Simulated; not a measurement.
C$_{2}$H$_{4}$BrNa

```json
{"atom": "C", "x (Å)": "1.2507", "y (Å)": "-0.1487", "z (Å)": "0.1626"}
{"atom": "C", "x (Å)": "0.5651", "y (Å)": "0.8176", "z (Å)": "-0.4645"}
{"atom": "Br", "x (Å)": "-2.7869", "y (Å)": "-1.1288", "z (Å)": "-1.1267"}
{"atom": "Na", "x (Å)": "-1.4548", "y (Å)": "-0.4950", "z (Å)": "0.9306"}
{"atom": "H", "x (Å)": "1.1314", "y (Å)": "-1.2018", "z (Å)": "-0.1254"}
{"atom": "H", "x (Å)": "1.9885", "y (Å)": "0.0733", "z (Å)": "0.9422"}
{"atom": "H", "x (Å)": "-0.1594", "y (Å)": "0.5784", "z (Å)": "-1.2555"}
{"atom": "H", "x (Å)": "0.7089", "y (Å)": "1.8748", "z (Å)": "-0.2127"}
```

Geometry: r2SCAN-D4/def2-SVP.

Theory: isolated molecule in a Gaussian basis; Kohn-Sham density functional theory, functional PBE0.

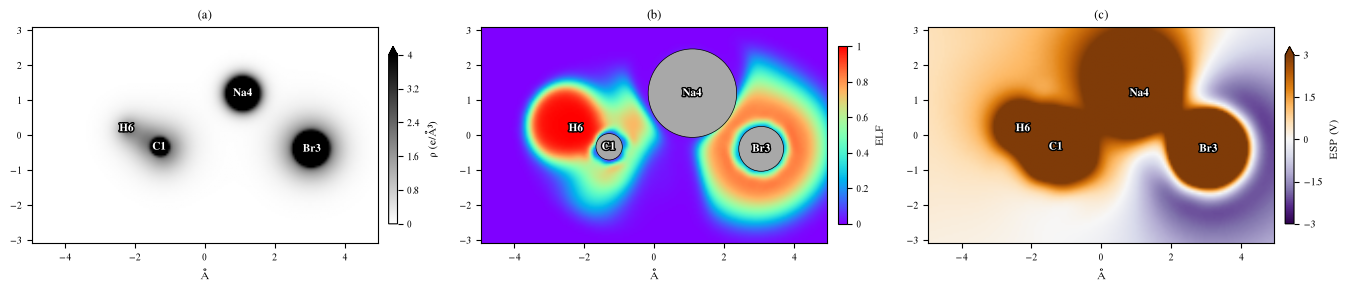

Figure 1. (a) total electron density; (b) electron localisation function; (c) electrostatic potential on the plane of atoms C1, Na4 and Br3. Grey discs cover the atomic cores in the ELF map.

Q: What do the fields say about this system?

A: The plane passes through C, Br, Na and H nuclei. Na–Br (2.53 Å): ρ is about 0.32 e/Å³ halfway; the ELF peaks at about 0.80 in the valence shell of Br, 1.0 Å from its nucleus, and falls to about 0.10 next to Na (an ionic contact with no shared pair). C–H (1.10 Å): ρ at the midpoint is about 2 e/Å³; the ELF climbs to about 1 towards the hydrogen, as it does in any bond to H (an ordinary covalent bond to hydrogen). C–Na (2.83 Å): the density is about 0.1 e/Å³ at the midpoint; the ELF peaks at about 0.75 in the valence shell of C, 0.8 Å from its nucleus, and is about 0.30 at the midpoint. In this plane, outside the dense part of the molecule, the potential is most negative (−2.2 V) near Br3.

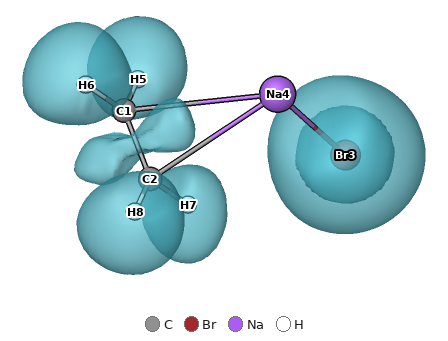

Figure 2. Isosurface of the ELF at 0.75 (cyan), seen at a tilt. Core shells and regions of very low density are left out.

Q: What do the ELF domains correspond to?

A: At this value the surface marks out one region between bonded C–C atoms (shared pairs), four regions around hydrogen nuclei and one region wrapped around Br (its valence shell).


C–C (1.34 Å): the ELF peaks at about 0.95 between the atoms; a short, multiple covalent bond.

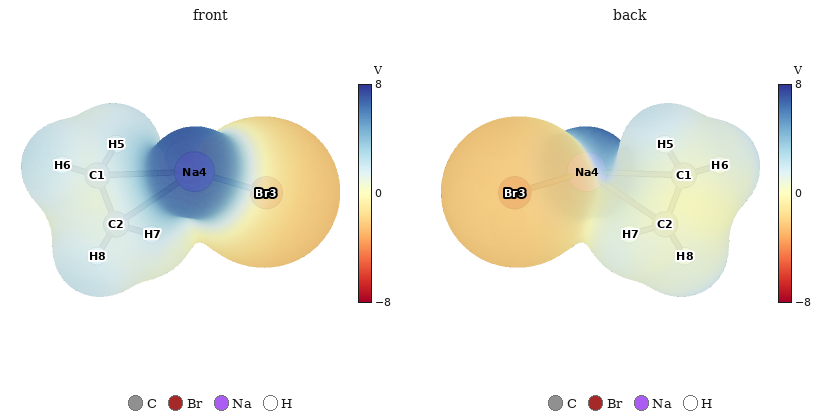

Figure 3. The electrostatic potential painted on the density surface at 0.004 e/bohr³, seen from the front and from behind; red is negative and blue positive.

Q: Which sites attract a positive test charge, and which a negative one?

A: A positive charge is drawn to the negative regions and a negative charge to the positive ones. The most negative region (about −2.2 V) lies over Br3, the most positive (about +7.0 V) over Na4.

The run behind this (8 atoms in its input) took 25 s (wall time) on one thread of Intel Xeon at 2.5 GHz (Skylake/Cascade Lake). Launch command: `dft run input.yaml --threads 1 --pin off --max-ram 2610MiB --events-out events.jsonl --progress --plain --runs-dir runs`. The host was shared, so the time is rough. The program was a development build.
